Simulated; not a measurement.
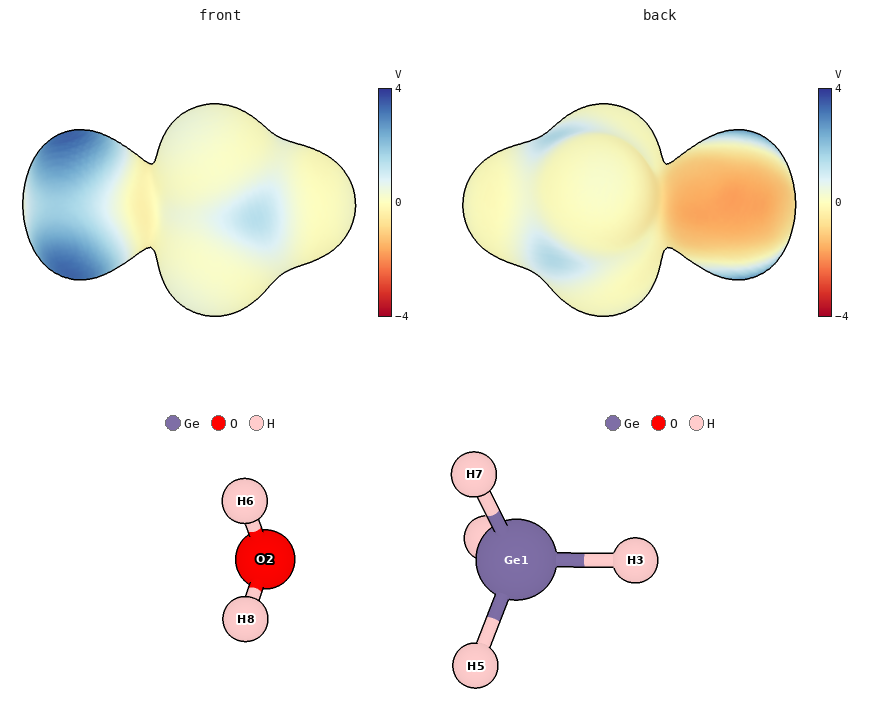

Figure. GeH4···H2O. The electrostatic potential painted on the density surface at 0.004 e/bohr³, seen from the front and from behind; the colour scale runs from red (negative) to blue (positive). The bare structure is drawn below in the same view.

The product side of a reaction path; geometry: PBE0-D4/def2-TZVP.

Method: RKS PBE0-D4/def2-TZVPP.

```xyz
8

Ge   -0.6370    1.0379   -0.3767
O     0.6924   -1.7896    0.5176
H    -1.2284    2.3958   -0.7996
H    -1.7605    0.0012   -0.3050
H     0.4143    0.6249   -1.4150
H     1.0132   -1.6286    1.4079
H     0.0250    1.2100    0.9972
H     1.4809   -1.8515   -0.0264
```

Q: Describe the electrostatic potential map.

A: The most negative region (about −1.7 V) lies over O2, the most positive (about +3.3 V) over H6 and H8. O2 is a likely acceptor of a hydrogen bond.

The PBE0-D4/def2-TZVPP run behind this (8 atoms in its input) took 1.9 s of wall time on 2 threads of Arm Neoverse V2. Launch command: `dft run in.yaml --threads 2 --pin off --events-out ev --progress --plain --max-ram 4352MiB`. The host was shared with other jobs. The program was a development build.
